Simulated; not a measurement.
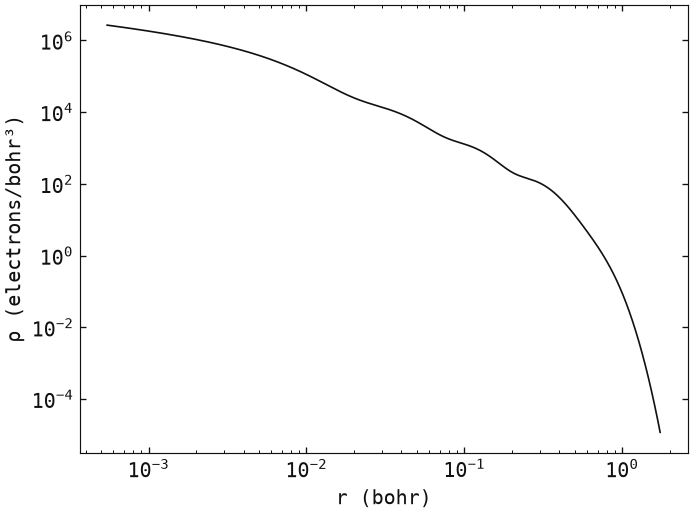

The uranium ion U²⁹⁺ in the configuration [Kr] 4d10 4f14 5s2 5p1 (open shells shared over both j by 2j + 1). Computed with the in-house radial solver: Dirac Kohn-Sham, PBE, spin-unpolarised, spherical densities, finite nucleus.

The plot shows the electron density ρ(r) on a logarithmic scale.

**Read the plot.**

The density falls from 2.7×10⁶ electrons/bohr³ at the inner end (r = 0.00055 bohr) to 0.001 at r = 1.39 bohr, a common measure of the size of an atom or ion. The steps in the slope mark the shells; the radial density has its minima at 0.018, 0.075 and 0.21 bohr.

Time and hardware: the run behind this needed 0.15 s of wall time on one thread (processor not recorded).
